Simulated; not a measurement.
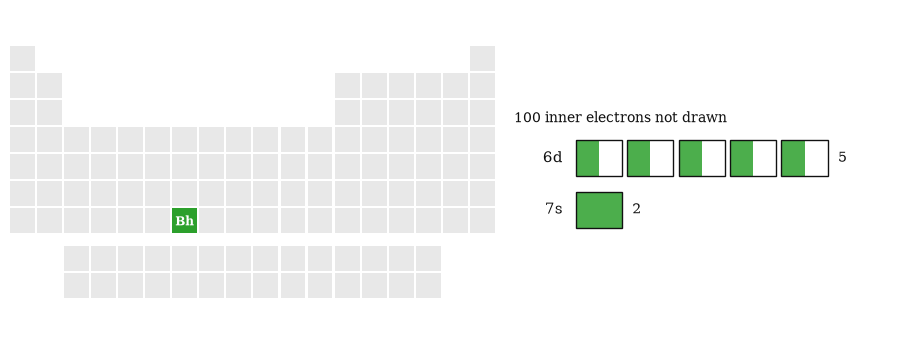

Left, the place of bohrium in the periodic table; right, the outer shells as the input fills them: a box for each of the 2l + 1 orbitals, shaded by the share of the shell that is filled, with the electron count at the right.

**Run report: Bh, atomic calculation**

- system: a free Bh atom in the configuration [Rn] 5f14 6d5 7s2.
- method: scalar-relativistic Kohn-Sham, LDA (Slater exchange, Perdew-Wang correlation), spin-unpolarised, spherical densities, finite nucleus (the in-house radial solver)

## Input
```
Z 107
configuration [Rn] 5f14 6d5 7s2
relativity scalar-relativistic
functional lda,pw
spin unpolarised
nucleus finite rms 5.9733 fm
c 137.035999084
threshold 1e-13
max_iterations 80
```

Energies in input and log are in hartree, lengths in bohr (the nuclear radius in fm).

The run was one of a batch that the task file lists, launched with:
```bash
python <driver script> task.json out
```

## Log
```
1s      1   2.0000       -6237.92176559
2s      1   2.0000       -1241.87701268
2p      1   6.0000        -963.04122710
3s      1   2.0000        -328.29558501
3p      1   6.0000        -253.34397882
3d      1  10.0000        -203.16986927
4s      1   2.0000         -91.05592359
4p      1   6.0000         -66.74453084
4d      1  10.0000         -47.64109910
4f      1  14.0000         -29.21072190
5s      1   2.0000         -22.34350539
5p      1   6.0000         -14.34315982
5d      1  10.0000          -7.55115242
5f      1  14.0000          -1.33419232
6s      1   2.0000          -3.59506589
6p      1   6.0000          -1.61730229
6d      1   5.0000          -0.17066782
7s      1   2.0000          -0.27525094
Etot -41460.23834621144
Ekin 52854.726177269884
Encl -108710.99961235821
Eh 15001.907546197559
Exc -605.8724573206673
err 8.653592904826404e-13
it 23
```

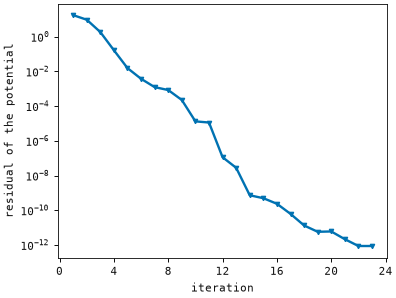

Convergence: residual of the potential against the iteration. The residual falls almost steadily, with no more than small rises or pauses. It goes from 18 to 8.7×10⁻¹³ in 23 steps.

## Outcome

- outcome: converged
- total energy: −41460.2383 hartree
- kinetic energy: 52854.7262 hartree
- electron–nucleus energy: −108710.9996 hartree
- Hartree energy: 15001.9075 hartree
- exchange–correlation energy: −605.872457 hartree
- radius at density 0.001 e/bohr³: 4.71 bohr
- SCF iterations: 23
- hardware: 1 thread of Intel Xeon, 149 GiB of memory available, shared host

## What is odd here

A numerical setting was moved from its usual value: convergence threshold tolx = 1e-13. The program ran to the end, and its total energy equals that of the same run with the usual input (−41460.23835 hartree) within 10⁻⁵ hartree, so the oddity leaves no trace in it.

Time and hardware: of two timed runs behind this, the shorter took 0.2 s of wall time and the longer 0.24 s, on one thread of Intel Xeon Platinum 8488C. The machines were shared with other jobs, which can slow a run.
